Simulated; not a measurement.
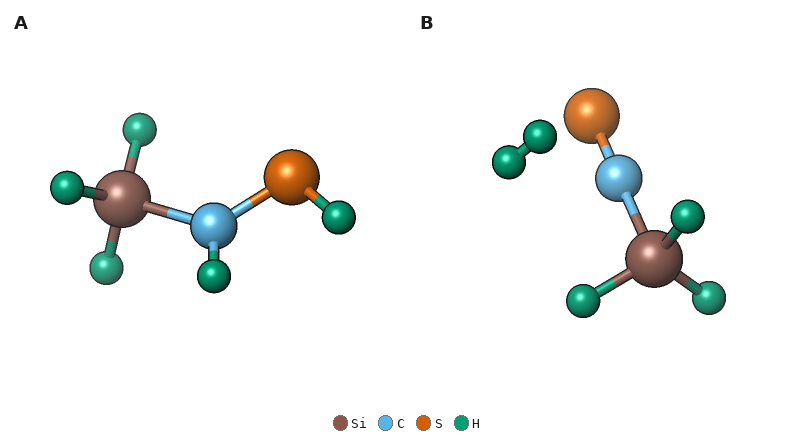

2 stationary structures of one formula. State: charge +1, singlet. Geometries: PBE0-D4/def2-TZVP. Electronic energies: ωB97M-V/def2-TZVPP, without zero-point energy. No frequency run is at hand to confirm each as a minimum. Each is one conformer, not always the lowest.

**Rank them by energy, lowest first.**

A is lowest (Cs); B lies 25.5 kcal/mol above it (Cs).

Of two timed runs behind this (wB97M-V/def2-TZVPP; inputs of 8 atoms), the shorter took 6.5 s of wall time and the longer 7.5 s, on 2 threads of Arm Neoverse V2. The hosts were shared with other jobs. The program was a development build.
